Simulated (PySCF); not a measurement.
## Electronic structure of C₂H₇Cl₃Si₂ in real space

The calculation's input:

```
{"job": {"kind": "nmr", "xc": "PBE0", "basis": "pcSseg-1"}, "charge": 0, "multiplicity": 1}
Cl     1.527951     1.298956     1.476824
C      2.202210    -0.018137     0.471561
Si     1.014189    -0.318605    -1.005672
Si    -1.116229    -0.822480    -0.212148
Cl    -1.119589    -2.104622     1.360293
C     -2.026269     0.750484     0.407241
Cl    -2.087648     1.935654    -0.927442
H      3.195801     0.302343     0.166695
H      2.304996    -0.883544     1.122948
H      1.617018    -1.422197    -1.768263
H      1.056110     0.892671    -1.825627
H     -1.996208    -1.411902    -1.226838
H     -1.516056     1.239834     1.234891
H     -3.056956     0.561070     0.703370
```

Launched as:

```sh
OMP_NUM_THREADS=1 python probes_run.py task.json out
```

Geometry: GFN2-xTB.

Theory: PBE0/pcSseg-1, SCF density, gas phase, non-relativistic (PySCF 2.14.0).

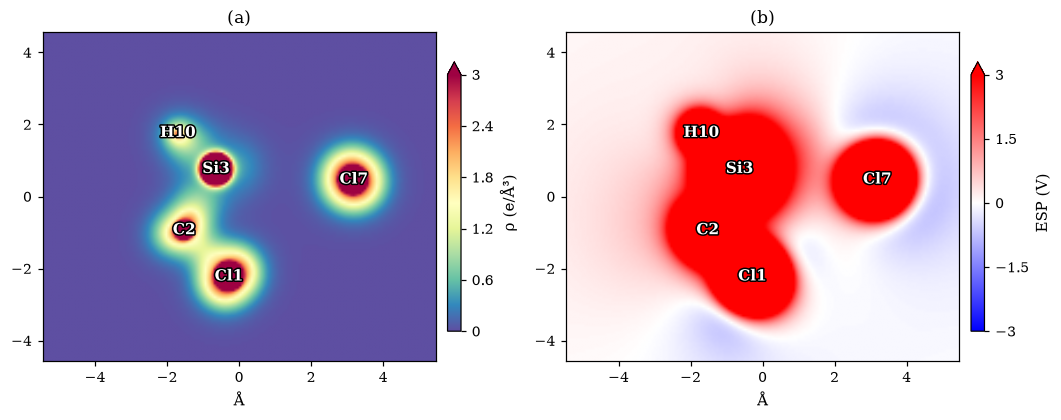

Figure 1. (a) electron density; (b) electrostatic potential on the plane of atoms Cl1, C2 and Si3.

### Read the bonding off the picture.

Atoms in the plane: Cl, C, Si and H. C–Cl (1.79 Å): the density is about 1.3 e/Å³ at the midpoint. C–Si (1.92 Å): the density is about 0.9 e/Å³ at the midpoint. Si–H (1.47 Å): the density is about 0.8 e/Å³ at the midpoint. In this plane, outside the dense part of the molecule, the potential is most negative (−0.7 V) near Cl7.

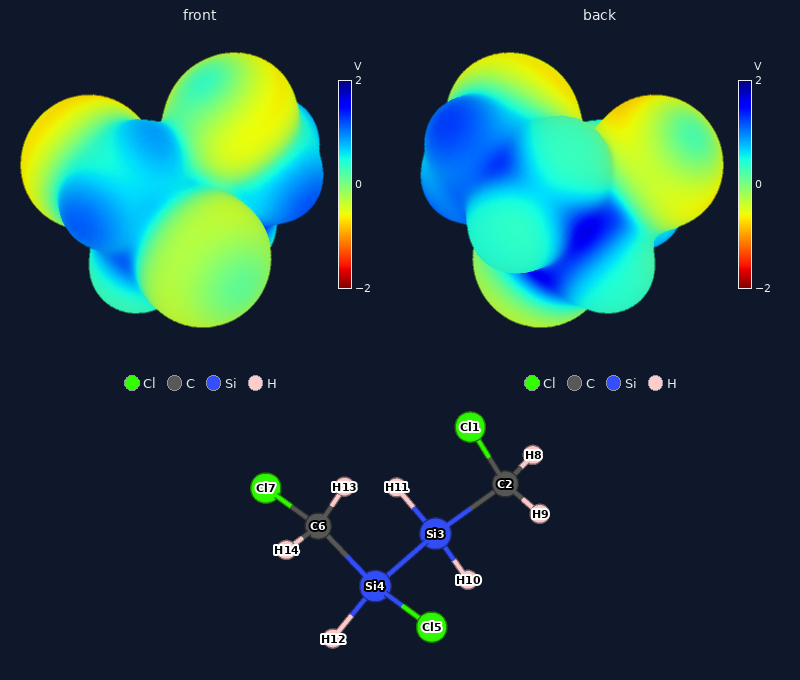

Figure 2. The electrostatic potential painted on the density surface at 0.002 e/bohr³, seen from the front and from behind; the colour scale runs from red (negative) to blue (positive). The bare structure is drawn below in the same view.

### Which sites attract a positive test charge, and which a negative one?

A positive charge is drawn to the negative regions and a negative charge to the positive ones. The most negative region (about −0.7 V, or −16 kcal/mol for a unit charge) lies over Cl7, the most positive (about +1.5 V, or +35 kcal/mol for a unit charge) over Si3 and Si4. Cl1 shows a σ-hole: about +0.3 V, or +7 kcal/mol for a unit charge at the tip opposite its bond, against about −0.4 V, or −9 kcal/mol for a unit charge on its flanks. Cl7 shows a σ-hole: about +0.2 V at the tip opposite its bond, against about −0.4 V, or −9 kcal/mol for a unit charge on its flanks.

### How polar is the molecule by this calculation?

Its dipole moment is 1.83 D.

The PBE0/pcSseg-1 NMR shielding run behind this (14 atoms in its input) took 72 s of wall time on one thread of Arm Neoverse V1, with a peak memory of 0.78 GiB. The host was shared with other jobs.
